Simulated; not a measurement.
# H on Pt(100): the work function

The potential energy of an electron, averaged over planes parallel to the surface, for a clean slab of Pt(100) and one with H on its upper face (PBE). Zero is each slab's Fermi level.

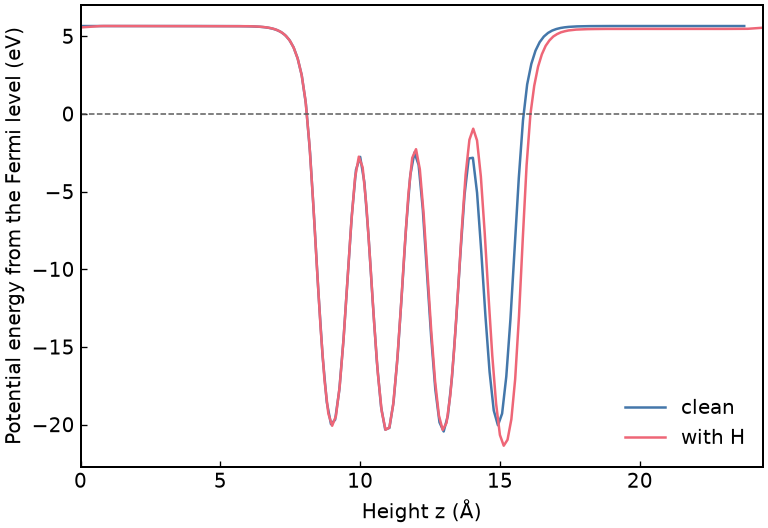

There is one H atom to 7.7 Å² of surface. H lowers the work function of the covered face from 5.66 to 5.47 eV; the bare lower face of the same slab stays at 5.66 eV. A drop means that the layer carries a dipole with its positive end outwards, of 0.01 e Å for each adsorbate. The slopes at the cell's edges are the counter-step of the dipole correction.

Values given without a source come from calculations.

Run times and hardware (relaxation of atoms, PBE, k-mesh 12×12×1, cutoff 420 eV), all on 4 threads of Arm Neoverse V1, shared host:

| formula | atoms | wall time |
| --- | --- | --- |
| Pt | 4 | 25 s |
| HPt4 | 5 | 30 s |
